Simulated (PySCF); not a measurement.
# Run report: CH3O3W (charge −4), single-point calculation

The run: single-point calculation of CH3O3W (W(O)3(CH3)-), charge −4. Method and program: RKS r2SCAN, W def2-SVP with ECP60, O def2-SVP, C def2-SVP, H def2-SVP; non-relativistic Hamiltonian with a scalar-relativistic core potential; density fitting (PySCF 2.14.0).

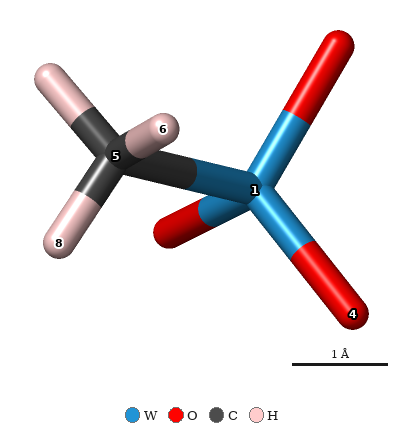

Figure 1. The structure (stick view, seen at a tilt; atoms are numbered from 1 in the order of the input). Sticks mark near contacts. Bond lengths as drawn: C–H 1.10 Å, C–W 2.16 Å and O–W 1.76 Å.

Input file
```python
mol = gto.M(atom='''
W      0.00000     0.05866    -0.28316
O      1.46218     0.30235    -1.23155
O      0.00000     1.00414     1.20166
O     -1.46218     0.30235    -1.23155
C      0.00000    -2.01756     0.30755
H      0.00000    -2.67224    -0.58187
H      0.89413    -2.25698     0.90941
H     -0.89413    -2.25698     0.90941''',
    basis={'W': 'def2-SVP', 'O': 'def2-SVP', 'C': 'def2-SVP', 'H': 'def2-SVP'},
    ecp={'W': 'def2-SVP'},
    charge=-4, spin=0)
mf = dft.RKS(mol, xc='R2SCAN')
mf.grids.atom_grid = (50, 194)  # f atoms: at least (60, 302), unpruned
mf = mf.density_fit()  # W def2-universal-JKFIT, O def2-universal-JKFIT, C def2-universal-JKFIT, H def2-universal-JKFIT
mf.conv_tol = 1e-08; mf.max_cycle = 61
mf.kernel(dm0)
```

The script is an equivalent of the set-up of the self-consistent field. The run itself was carried out by a driver, which started from the orbitals of the step before it where there was one and computed the further properties.

Launch command:
```bash
OMP_NUM_THREADS=2 python <driver script>
```

What the program printed
```
RuntimeError: Electron number 51 and spin 0 are not consistent
Note mol.spin = 2S = Nalpha - Nbeta, not 2S+1
```

What the run reported

- outcome: refused by the program
- hardware: 2 threads of AMD EPYC (Zen 5), 32 GiB of memory available, shared host

What went wrong

Some settings of this run were drawn to be unusual or wrong. The program refused the input: “Electron number 51 and spin 0 are not consistent Note mol.spin = 2S = Nalpha - Nbeta, not 2S+1”
